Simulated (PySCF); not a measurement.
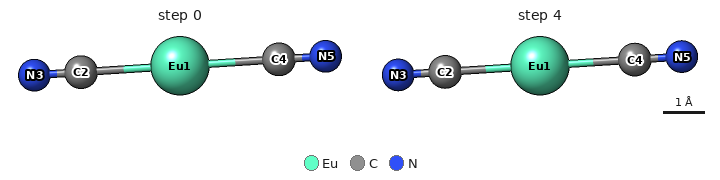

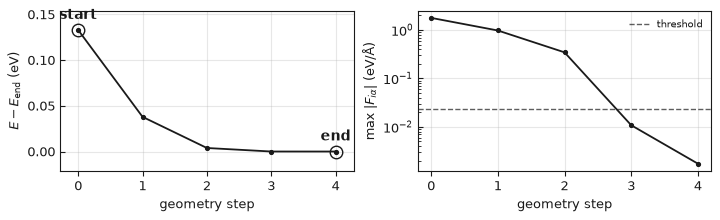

First and last geometry of a relaxation of EuC$_{2}$N$_{2}$ (charge +1), with the history of the run. The picture is a ball-and-stick view, seen at a tilt.

All numbers below come from PySCF 2.14.0, RKS r2SCAN, Eu lcecp-1-SVP with ECP52, C def2-SVP, N def2-SVP; non-relativistic Hamiltonian with scalar-relativistic core potentials; density fitting.

The input:
```
mol = gto.M(atom='''
Eu     0.00000     0.00000     0.00000
C      0.00000     0.00000     2.47470
N      0.00000     0.00000     3.64480
C      0.00000     0.00000    -2.47470
N      0.00000     0.00000    -3.64480''',
    basis={'Eu': 'lcecp-1-SVP', 'C': 'def2-SVP', 'N': 'def2-SVP'},
    ecp={'Eu': 'lcecp-1-SVP'},
    charge=1, spin=0)
mf = dft.RKS(mol, xc='R2SCAN')
mf.grids.atom_grid = (50, 194)  # f atoms: at least (60, 302), unpruned
mf = mf.density_fit()  # Eu AutoAux, C def2-universal-JKFIT, N def2-universal-JKFIT
mf.conv_tol = 1e-08; mf.max_cycle = 55
mf.kernel(dm0)
# quasi-Newton relaxation in Cartesian coordinates to a largest gradient under 0.00045 Eh/bohr, steps kept in the point group
```

Run as
```bash
OMP_NUM_THREADS=2 python run.py
```

What do the curves and the structures tell?

It converged. After 4 geometry steps the energy has fallen by 0.133 eV. The largest force component goes from 1.8 to 0.0017 eV/Å. The largest moves after the best rigid fit, 0.10 Å, are those of C2 and C4. Largest moves by element: C 0.10 Å, N 0.10 Å. Eu stays in place. Near-neighbour distances that change, for instance: Eu1–C2 2.475 → 2.372 Å, C2–N3 1.170 → 1.176 Å. Cost: 17 s on 2 threads of Arm Neoverse V1 (shared host), peak memory 0.62 GiB.
